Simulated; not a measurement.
# A ladder of settings on liquid 96GeO2-4CaO (mol %) at 2500 K (71 atoms), part 4 of 4

One fixed geometry of liquid 96GeO2-4CaO (mol %) at 2500 K (71 atoms) is solved on a ladder of settings. A setting counts as converged where the r.m.s. difference of forces stays under 1 % of the r.m.s. force.

Kohn-Sham DFT, PBE, PAW (set soft_2), plane waves.

The cell: 23 Ge, 1 Ca and 47 O. The network of bonds at the start is that of the classical potential that made the cell. Sampling is at Γ alone, for a cell whose shortest periodic width is 10 Å.

So far. Step 9 (Charge +1 (spin polarised)): Forces differ from the reference by 247 meV/Å r.m.s., 9.0 % of their size. The charged cell sits on a uniform background, and 2 levels, counted over both spins, are partly filled, with a moment of 0.99 μB; smearing, self-interaction or a start without moments can each leave the charge so. Step 10 (Functional PBEsol): Forces differ from the reference by 122 meV/Å r.m.s., 4.5 % of their size; the pressure by -3.6 GPa and the gap by -0.034 eV.

**12. What the reference run shows**

The comparisons rest on this run, so its electronic structure is set out here.

Neighbours are counted within 2.27 Å (O-Ge), 3.22 Å (O-Ca).

Length of the force by element and coordination:

```csv
element,coordination,atoms,mean length of the force (eV/Å),spread,least,most
Ca,all,1,0.782,0,0.782,0.782
Ge,all,23,5.31,2.06,2.92,8.96
Ge,3,1,6.41,0,6.41,6.41
Ge,4,18,5.27,2.10,2.97,8.96
Ge,5,4,5.23,2.03,2.92,8.38
O,all,47,3.62,2.21,0.533,10.6
O,2,40,3.38,2.07,0.533,10.6
O,3,7,4.98,2.51,1.15,7.75
```

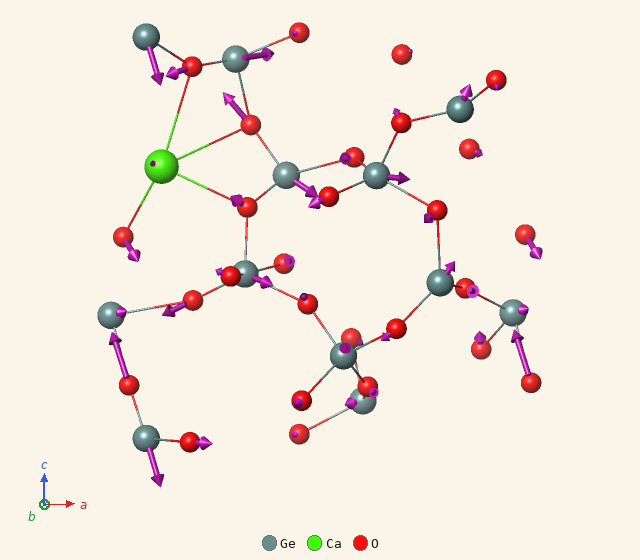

Forces as arrows; the longest in the cell is 10.6 eV/Å. Drawn is a slice 5 Å thick, seen along the normal of the ac plane. Bonds to atoms that aren't drawn are left out.

Löwdin charges by element and coordination (they lack the spilled electrons, 0.047 e an atom on average):

```csv
element,coordination,atoms,mean charge (e),spread,least,most
Ca,all,1,1.81,0,1.81,1.81
Ge,all,23,1.58,0.0511,1.49,1.70
Ge,3,1,1.62,0,1.62,1.62
Ge,4,18,1.59,0.0455,1.52,1.70
Ge,5,4,1.52,0.0305,1.49,1.56
O,all,47,-0.742,0.0334,-0.812,-0.679
O,2,40,-0.737,0.0282,-0.812,-0.685
O,3,7,-0.773,0.0428,-0.808,-0.679
```

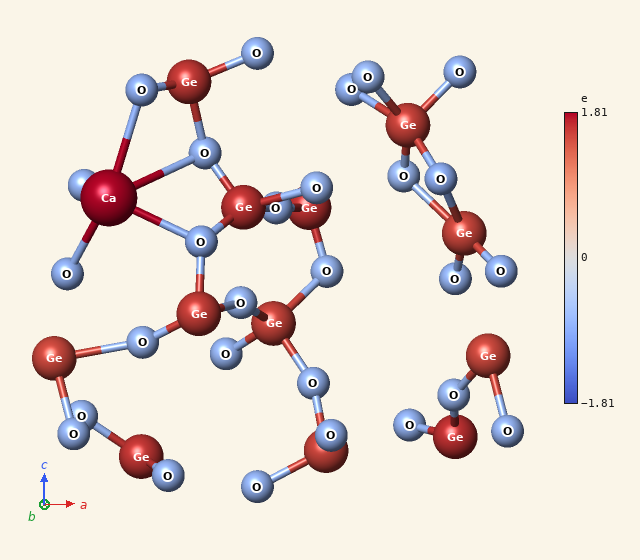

Atoms coloured by Löwdin charge. Drawn is a slice 5 Å thick, seen along the normal of the ac plane. Bonds to atoms that aren't drawn are left out.

Bader charges by element and coordination:

```csv
element,coordination,atoms,mean Bader charge (e),spread,least,most
Ca,all,1,1.67,0,1.67,1.67
Ge,all,23,2.42,0.0744,2.27,2.56
Ge,3,1,2.40,0,2.40,2.40
Ge,4,18,2.43,0.0734,2.28,2.56
Ge,5,4,2.38,0.0762,2.27,2.48
O,all,47,-1.22,0.0445,-1.30,-1.13
O,2,40,-1.22,0.044,-1.30,-1.13
O,3,7,-1.23,0.0445,-1.29,-1.16
```

States in the cell by windows of 1 eV, zero at the Fermi level; the larger projections on atomic orbitals stand beside the total:

```csv
from (eV),to (eV),total,O p,Ge p,Ge s
-14,-12,0.0,0.0,0.0,0.0
-12,-11,4.0,2.3,0.2,1.2
-11,-10,8.1,4.6,0.4,2.6
-10,-9,9.0,5.3,0.6,2.4
-9,-8,14.0,8.8,1.5,2.7
-8,-7,11.9,7.9,1.8,1.5
-7,-6,18.8,13.8,3.9,0.6
-6,-5,27.2,20.3,5.1,0.6
-5,-4,34.1,27.9,3.9,0.4
-4,-3,39.9,35.4,2.4,0.3
-3,-2,54.3,50.8,1.6,0.3
-2,-1,48.0,45.8,1.0,0.2
-1,0,12.6,12.2,0.2,0.0
0,1,2.2,0.7,0.1,1.0
1,2,5.3,1.8,0.6,2.2
2,3,10.3,3.0,1.9,3.9
3,4,11.6,2.2,2.5,2.7
4,5,18.8,3.4,5.3,3.5
```

Between -26 and -14 eV lie 310 more states.

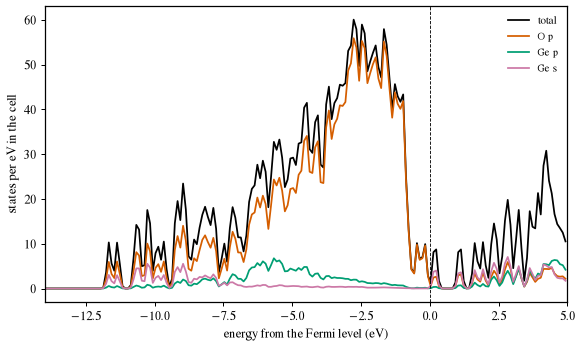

Total and projected density of states, with the broadening of the input.

The levels nearest the highest filled one (over half full), pooled over k-points and spins:

```csv
level less the highest filled one (eV),occupation
-0.783,2
-0.759,2
-0.720,2
-0.580,2
-0.258,2
0,2.00
0.379,0.001
1.28,0
1.84,0
2.13,0
2.47,0
2.60,0
```

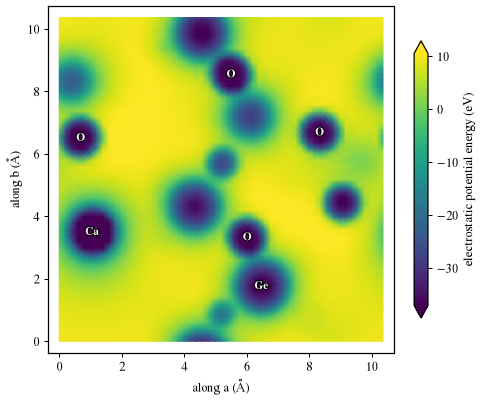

Electrostatic potential energy in the ab plane at fractional z = 0.696, with atoms of Ge and Ca and O within 0.2 Å of it. With pseudopotentials it is smooth inside the atoms' cores, unlike the true potential.

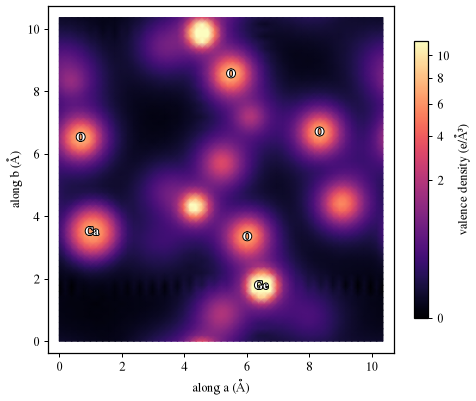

Valence density in the ab plane at fractional z = 0.696, with atoms of Ge and Ca and O within 0.2 Å of it. It is the smooth field of the valence electrons, not physical close to the nuclei. The colour scale is stretched toward low values.

Mean Löwdin charges: Ca +1.81, Ge +1.58, O -0.74 e (they miss 0.54 % of the electrons, so they add up to more than the cell's charge). Mean Bader charges: Ca +1.67, Ge +2.42, O -1.22 e. Just under the Fermi level the largest share is O p (97 % of the projected weight), just over it Ge s (46 % of the projected weight).

**13. Structure statistics**

Bonds and neighbours are counted at the geometry of the runs.

Density 3.67 g/cm³, 15.69 Å³ an atom.

g(r), total and by pair (bins of 0.2 Å):

```csv
r (Å),total,O-O,O-Ge,O-Ca,Ge-Ge,Ge-Ca,Ca-Ca
1.50,0.29,0.00,0.67,0.00,0.00,0.00,0.00
1.70,3.35,0.00,7.81,0.00,0.00,0.00,0.00
1.90,1.27,0.00,2.96,0.00,0.00,0.00,0.00
2.10,0.37,0.00,0.86,0.00,0.00,0.00,0.00
2.30,0.20,0.22,0.16,1.67,0.00,0.00,0.00
2.50,0.70,1.33,0.14,3.03,0.00,0.00,0.00
2.70,1.20,2.58,0.11,1.27,0.00,0.00,0.00
2.90,1.01,1.98,0.10,1.14,0.77,0.00,0.00
3.10,0.92,1.39,0.17,1.03,1.89,2.10,0.00
3.30,0.93,0.99,0.56,0.00,2.31,1.69,0.00
3.50,0.86,0.72,0.60,1.56,2.20,3.20,0.00
3.70,0.73,0.61,0.86,0.00,0.75,1.35,0.00
3.90,0.72,0.40,1.14,0.59,0.33,1.22,0.00
4.10,1.12,0.91,1.59,1.11,0.10,1.16,0.00
4.30,1.16,0.76,1.75,0.52,0.63,0.00,0.00
4.50,1.24,0.81,1.70,2.33,1.08,0.00,0.00
4.70,1.02,0.93,1.19,0.42,0.84,0.88,0.00
4.90,0.95,1.04,0.82,1.54,1.04,0.80,0.00
5.10,1.04,1.25,0.72,2.19,1.36,0.73,0.00
```

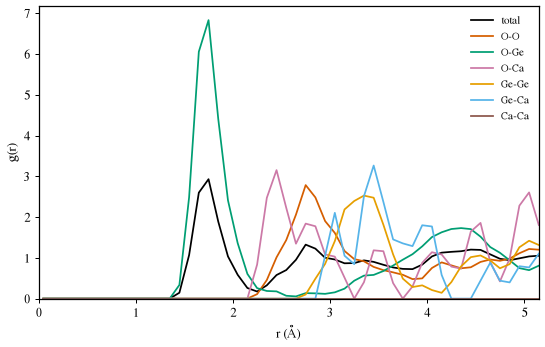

Pair distribution functions, lightly smoothed.

Bonds by pair of elements; cutoffs follow the first minimum of g(r), held within bounds set by covalent radii, and pairs that aren't listed don't count as bonded:

```csv
pair A-B,cutoff (Å),bonds,mean length (Å),spread (Å),shortest (Å),B about A,A about B
O-Ge,2.27,95,1.79,0.147,1.52,2.02,4.13
O-Ca,3.22,6,2.67,0.231,2.40,0.128,6
```

How many atoms have how many bonded neighbours:

```csv
element,mean,2,3,4,5,6
Ca,6,0,0,0,0,1
Ge,4.13,0,1,18,4,0
O,2.15,40,7,0,0,0
```

Oxygen atoms by the number of network formers (Si, P, Ge, B, Al, As, Ga) bound to them:

```csv
network formers bound to O,O atoms,per cent
0,0,0
1,0,0
2,46,97.9
3,1,2.1
```

Network units: each former by its oxygen neighbours and how many of them bridge to another former:

```csv
former,O neighbours,bridging O,atoms
Ge,3,3,1
Ge,4,4,18
Ge,5,5,4
```

Rings of the network by King's shortest-path rule, up to 12 atoms, one path for each pair of neighbours; H, halogens, alkali and alkaline-earth atoms are left out, and the last column divides by all other atoms, bonded or not:

```csv
ring size (atoms),rings,per network atom
4,1,0.014
6,2,0.029
8,2,0.029
10,17,0.243
12,15,0.214
```

Counting bonds as in the table, all Ca atoms have 6, 78 % of Ge atoms have 4 and 85 % of O atoms have 2 bonded neighbours. 98 % of the oxygens bridge two formers (Ge) and 0 % are non-bridging; 2 % join three. The commonest Ge unit has 4 oxygens, 4 of them shared with other formers (18 of 23 atoms). Rings of 10 atoms are the most common (46 % of those counted); sizes run from 4 to 12, where the search stops.

Local excerpt of 10 atoms (numbers count through the whole input) about Ge21, which has 5 bonded neighbours where the commonest count for Ge is 4; x, y, z are measured from there.

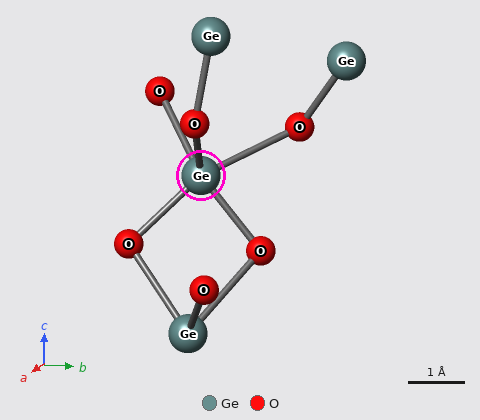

The atoms of the table, within 3.3 Å (arrows a, b, c point along x, y, z); some may hide others; the central atom is ringed.

```csv
atom,x,y,z,distance (Å),bonds,Löwdin charge (e),Fx,Fy,Fz (eV/Å)
Ge21,0.00,0.00,0.00,0.00,5,1.54,-2.06,-0.90,3.49
O62,-0.02,1.13,-1.31,1.73,2,-0.69,-1.51,2.27,-3.53
O57,0.71,-1.14,-1.19,1.79,3,-0.81,1.33,-0.99,-0.57
O66,1.26,0.30,1.24,1.79,2,-0.76,1.57,-1.03,-3.60
O56,-1.03,-1.12,1.26,1.98,2,-0.69,0.65,-0.13,0.26
O43,-1.25,1.46,0.73,2.05,2,-0.79,-0.92,-2.74,-2.75
Ge20,1.36,0.20,-2.62,2.95,5,1.50,-2.35,3.05,7.45
Ge11,1.17,0.57,2.85,3.14,4,1.63,3.76,2.01,1.54
O70,2.70,0.95,-1.48,3.22,3,-0.75,-0.71,0.62,0.66
Ge18,-1.06,2.41,2.06,3.34,4,1.63,-1.02,2.98,-1.16
```

The column of bonds counts only the pairs O-Ge within 2.27 Å, O-Ca within 3.22 Å; other neighbours, such as metal atoms beside each other in a compound, aren't counted, and periodic images can show an atom twice.

**14. Outcome**

| Property | Result |
| --- | --- |
| free energy per atom | -1792.0871 eV/atom |
| pressure | 6.61 GPa |
| r.m.s. force component | 2.735 eV/Å |
| gap (highest filled to lowest empty level) | 0.3785 eV |
| wall time of the 9 DFT runs | 4.7 min |

What this shows: No finished run tests a higher cutoff or a denser k-mesh on its own, so convergence there is open. Of the numerical variants, cutoff 300 eV (3.1 %) lies over 1 %. Dispersion D4 (1.2 %) is in doubt, since the dispersion model switches parameters near this geometry. Among the changes of functional, dispersion, potentials or spin set against this reference that can be judged, functional r2SCAN (500 eV) moves the forces most, by 204 meV/Å r.m.s. (7.4 %). Left aside here: spin polarised (0.015 meV/Å) and dispersion D4 (31 meV/Å).

In the run with charge +1 (spin polarised): the cell holds a total moment of 0.990 μB. In the reference run: filled and empty levels are parted by 0.379 eV (at Γ alone); a semilocal functional tends to put such gaps too low. In a disordered cell it changes from sample to sample and from frame to frame. Counting bonds as in the table, all Ca atoms have 6, 78 % of Ge atoms have 4 and 85 % of O atoms have 2 bonded neighbours. 98 % of the oxygens bridge two formers (Ge) and 0 % are non-bridging; 2 % join three.

**Limits.** In the spin-polarised runs the search for a state of lower energy was switched off. The force components of 2.7 eV/Å r.m.s. hold both thermal displacement and the mismatch between the potential that made the cell and DFT. The stress is far from hydrostatic: its diagonal is 3.9, 8.1, 7.8 GPa, compression counted positive. The pressure of 6.6 GPa is that of one thermal frame, in which the classical model's bond lengths enter as well as the volume, without the kinetic term. Charged cells carry a uniform neutralising background, with no correction for images.

Measured cost of this study's runs, whether or not they are used above (CaGe23O47, 71 atoms, k-mesh 1×1×1), all on 4 threads of Intel Xeon 6975P-C (Granite Rapids), shared host:

| run | level | charge | cutoff | wall time |
| --- | --- | --- | --- | --- |
| SCF and DOS | PBE | 0 | 420 eV | 2.6 min |
| SCF and DOS | PBE | 0 | 930 eV | 34 s |
| SCF and DOS | PBE, spin-polarised | 0 | 420 eV | 16 s |
| SCF and DOS | r2SCAN | 0 | 500 eV | 20 s |
| SCF and DOS | PBE+D4 | 0 | 420 eV | 8.5 s |
| SCF and DOS | RPBE | 0 | 420 eV | 8 s |
| SCF and DOS (altered settings) | PBE | 0 | 300 eV | 5.2 s |
| SCF and DOS | PBE, spin-polarised | +1 | 420 eV | 27 s |
| SCF and DOS | PBEsol | 0 | 420 eV | 7.8 s |

[Logs are printed without paths, hosts, clocks, repeated set-up lines and the standing remarks that a program may print on its own settings, such as how far it seeks lower states.]

[Hosts, paths, dates, database ids (printed as entryN), source tags and the programs' standing remarks are cut or masked in the printed files.]
